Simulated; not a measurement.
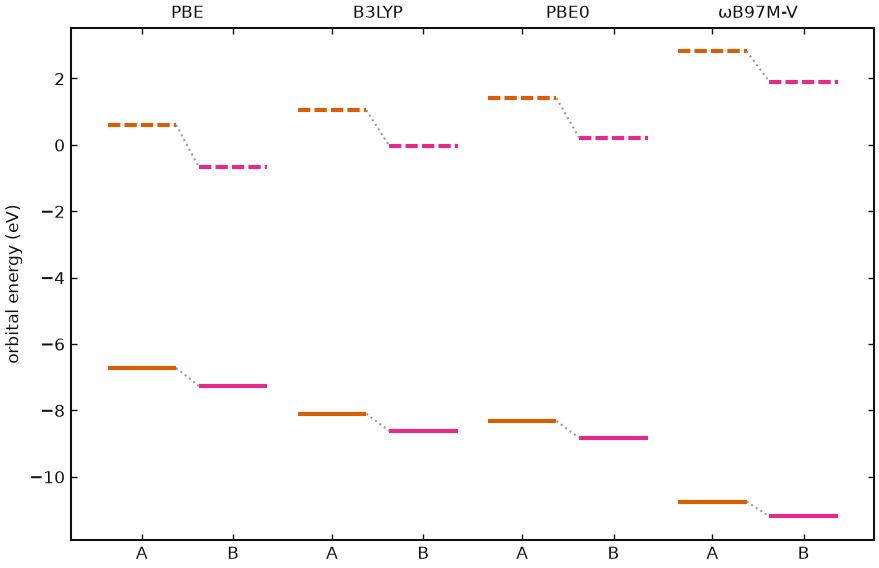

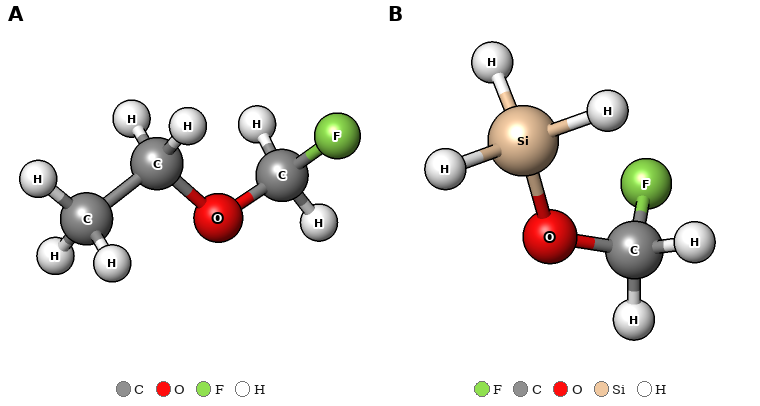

One change: A, C₃H₇FO (SMILES CCOCF), becomes B, CH₅FOSi (SMILES FCO[SiH3]). C₂H₅ on O is replaced by SiH₃. HOMO (solid) and LUMO (dashed) computed in def2-TZVPP at PBE0-D4/def2-TZVP geometries, both minima by their frequencies, gas phase. Empty levels above zero depend strongly on the basis.

> What does the change do to HOMO and LUMO?

PBE: the HOMO falls by 0.54 eV, the LUMO falls by 1.28 eV, and the separation goes from 7.33 to 6.59 eV. B3LYP: the HOMO falls by 0.51 eV, the LUMO falls by 1.07 eV, and the separation goes from 9.15 to 8.60 eV. PBE0: the HOMO falls by 0.50 eV, the LUMO falls by 1.20 eV, and the separation goes from 9.73 to 9.03 eV. ωB97M-V: the HOMO falls by 0.45 eV, the LUMO falls by 0.93 eV, and the separation goes from 13.57 to 13.09 eV.

> Do the functionals agree on the effect?

They agree on the direction for both levels; the HOMO shift lies between −0.54 and −0.45 eV and the LUMO shift between −1.28 and −0.93 eV, while the separations themselves differ by up to 6.5 eV between functionals.

Note: one conformer of each flexible molecule.
